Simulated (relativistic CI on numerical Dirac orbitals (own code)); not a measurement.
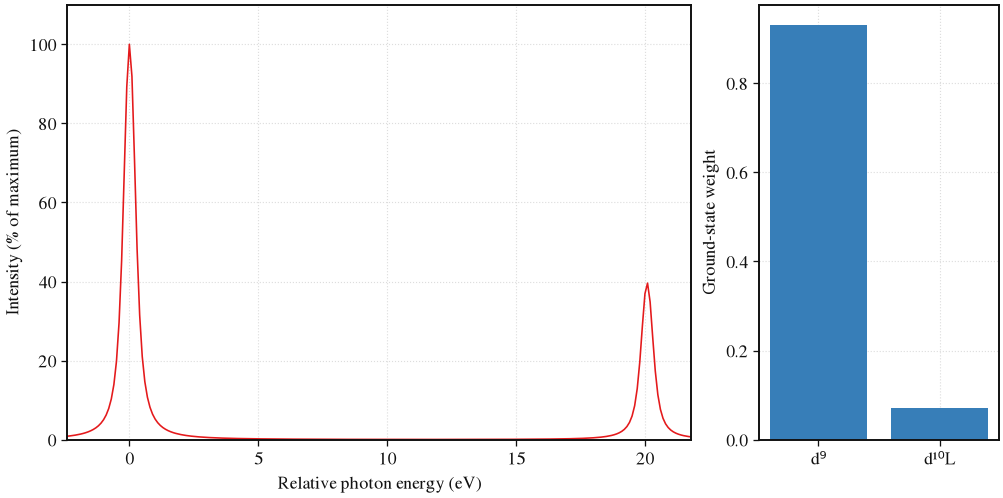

L₂,₃ X-ray absorption of nominal Cu²⁺ (d⁹) with Δ = 5.1, U_dd = 7.9, U_pd = 9.7, 10Dq = 1.55 (ligand 0.3), V(eg) = 1.75, V(t2g) = −0.85 eV, final-state hopping scaled by 0.8. Charge-transfer multiplet model of a cubic metal–ligand cluster, up to 1 ligand hole (L), atomic integrals computed for Dirac–Coulomb–Breit ions and scaled by 0.9, 300 K, Voigt broadening (Lorentzian 0.4 eV, Gaussian 0.3 eV). Energies are counted from the highest peak in the lower part of the range.

> Describe the spectrum and the ground state.

The main maxima lie at 0.0 eV (100) and 20.1 eV (40), heights in % of the largest. The features below about 12 eV belong to the L₃ edge, those above mostly to the L₂ edge. The ground state is 93 % d⁹ and 7 % d¹⁰L, with 9.07 d electrons and S = 0.50.
